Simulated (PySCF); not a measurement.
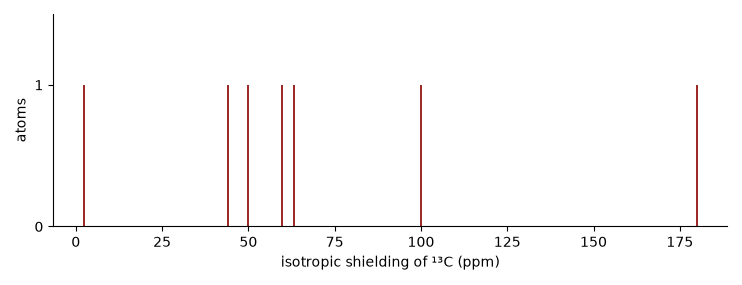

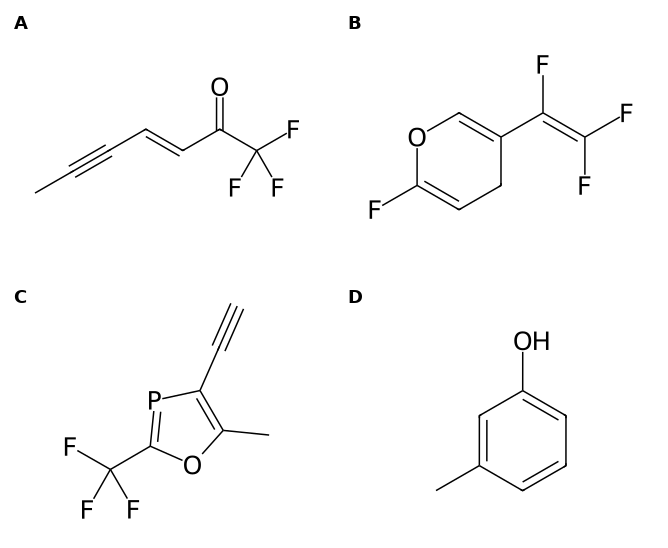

The sticks are computed shieldings of one of the molecules, for one fixed geometry (GFN2-xTB) with near-equal lines merged to their mean. Low shielding means a high chemical shift. Method: GIAO PBE0/pcSseg-1 NMR shielding, non-relativistic, gas phase (PySCF 2.14.0).

Which molecule gives this pattern?

Answer. A, `CC#C/C=C/C(=O)C(F)(F)F`. Its 7 C atoms give lines at 2.3, 44.0, 49.9, 59.8, 63.2, 99.9, 179.8 ppm.

The geometry is semi-empirical. Around P such bond lengths and angles can be off by a tenth of an ångström or more and by several degrees, and values that hang on the shape move with them.

Cost: 4 timed runs behind this (PBE0/pcSseg-1 NMR shielding; inputs of 16 atoms) needed 16 to 63 s of wall time each, on one thread of Arm Neoverse V1 or Arm Neoverse V2. The hosts were shared with other jobs.
